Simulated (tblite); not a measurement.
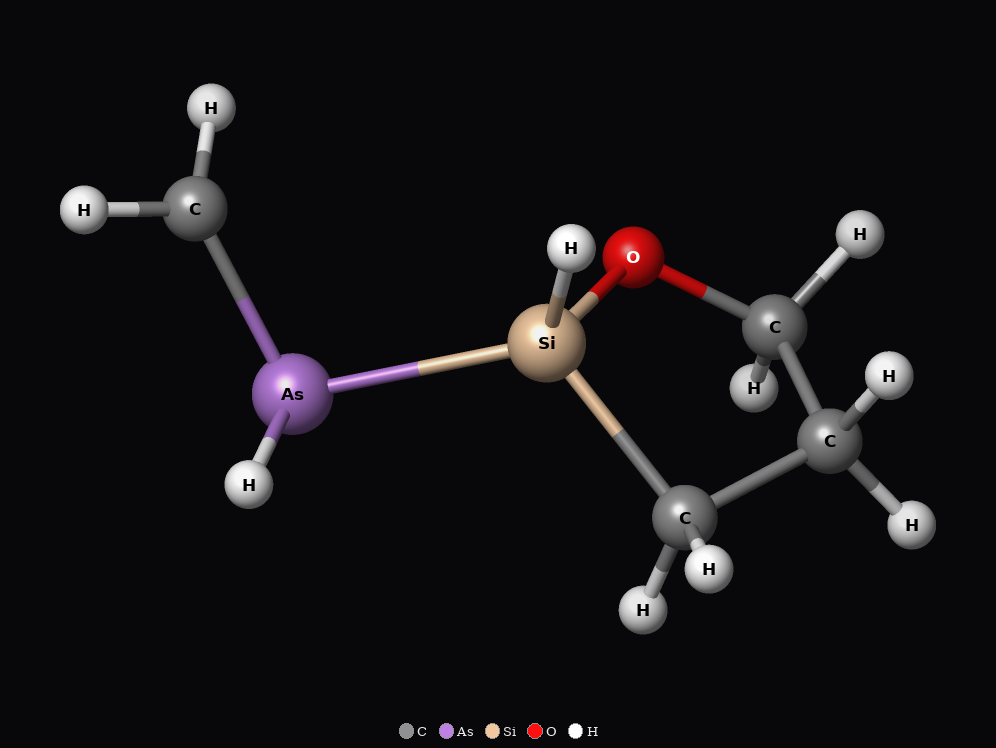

A ball-and-stick model of a molecule. Every bond is drawn as one stick, whatever its order.

State: neutral, doublet. The computed structure is the end point of a GFN2-xTB optimisation. A GFN2-xTB frequency run at this geometry shows a minimum.

Identify the structure.

It has 17 atoms: 4 carbon, 10 hydrogen, 1 arsenic, 1 oxygen and 1 silicon (C4H10AsOSi). SMILES: `[CH2][AsH][Si@H]1CCCO1`. Independent rings (smallest set): 1 of 5 members. Among its groups: Si–H bond, Si–O bond. The point group is C1. It is an open-shell species. Coordination, clear cases only: 1 As trigonal pyramidal; 3 C tetrahedral; 1 O bent.

Cost: the GFN2-xTB harmonic vibrations run behind this (17 atoms in its input) needed 0.55 s of wall time on one thread of Arm Neoverse V2, with a peak memory of 0.18 GiB. The host was shared with other jobs, which can slow a run.
